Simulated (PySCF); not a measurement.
## Electronic structure of C$_{3}$H$_{10}$N$_{2}$OSi in real space

```tsv
atom	x (Å)	y (Å)	z (Å)
C	-2.3704	-1.0669	-0.2632
C	-1.8332	0.3503	-0.0942
N	-0.3898	0.3877	-0.1683
C	0.4061	0.7965	0.8438
O	-0.0449	1.2079	1.9008
Si	2.2907	0.7536	0.5036
N	2.4943	-0.5117	-0.6621
H	-1.9705	-1.7183	0.5100
H	-3.4543	-1.0642	-0.1883
H	-2.0915	-1.4684	-1.2360
H	-2.2575	1.0039	-0.8655
H	-2.0967	0.7475	0.8889
H	0.0463	0.0465	-1.0103
H	2.7142	1.9664	-0.1969
H	2.9884	0.6086	1.7829
H	2.1675	-1.4374	-0.4272
H	3.3944	-0.5901	-1.1093
```

Geometry: GFN2-xTB.

Computed with wB97X-D/def2-SVPD, SCF density, gas phase in PySCF.

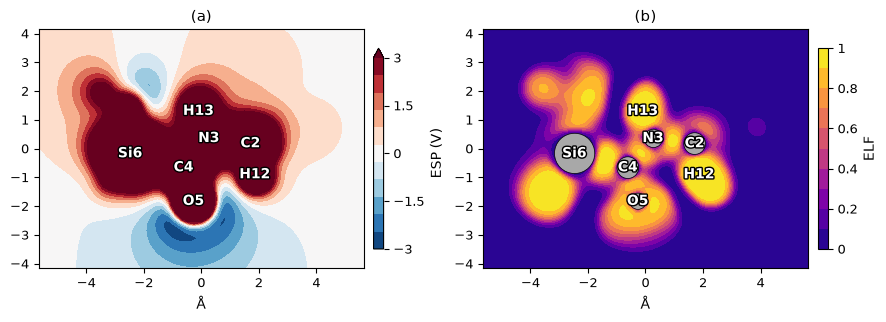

Figure 1. (a) molecular electrostatic potential; (b) ELF on the plane of atoms C2, N3 and H13. Grey discs cover the atomic cores in the ELF map.

Describe what can be read from this map.

The plane passes through C, N, O, Si and H nuclei. C–O (1.22 Å): the ELF peaks at about 0.85 between the atoms: a short, multiple covalent bond. C–N (1.35 Å): the ELF peaks at about 0.90 between the atoms: a covalent bond. C–Si (1.92 Å): the ELF peaks at about 1 between the atoms, as expected for a shared electron pair. N–H (1.01 Å): the ELF climbs to about 1 towards the hydrogen, as it does in any bond to H (an ordinary covalent bond to hydrogen). C–N (1.45 Å): the ELF peaks at about 0.95 between the atoms; localised, covalent bonding. The ELF also peaks beside O5 and N7, away from the bonds: lone-pair regions. In this plane, outside the dense part of the molecule, the potential is most negative (−2.7 V) near O5.

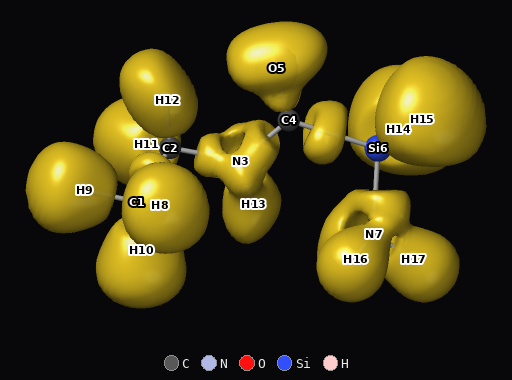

Figure 2. Isosurface of the electron localisation function at 0.75 (yellow), seen across its widest extent. Only the valence region is drawn (cores and ρ < 0.01 e/Å³ removed).

Where are the electrons localised?

At this value the surface marks out one region between bonded C–C atoms (shared pairs), one region between bonded C–Si atoms (shared pairs), seven regions around hydrogen nuclei, one region on O in which the atom's valence shell and bonds are merged and two joined regions spread over several atoms (H, N), in which their bonds and any lone pairs are merged.

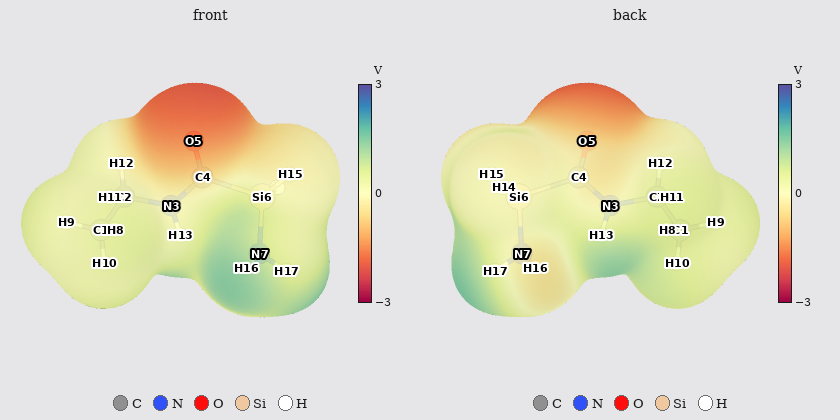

Figure 3. The molecular electrostatic potential painted on the density surface at 0.001 e/bohr³, seen from the front and from behind; red is negative and blue positive.

Which sites attract a positive test charge, and which a negative one?

A positive charge is drawn to the negative regions and a negative charge to the positive ones. The most negative region (about −2.0 V) lies over O5, the most positive (about +1.5 V) over H16 and H17. O5 is a likely acceptor of a hydrogen bond.

What dipole moment does the calculation give?

Its dipole moment is 4.24 D.

The TDDFT wB97X-D/def2-SVPD run behind this (17 atoms in its input) took 98 s (wall time) on one thread of Arm Neoverse N1, with a peak memory of 0.96 GiB. The host was shared with other jobs, which can slow a run.
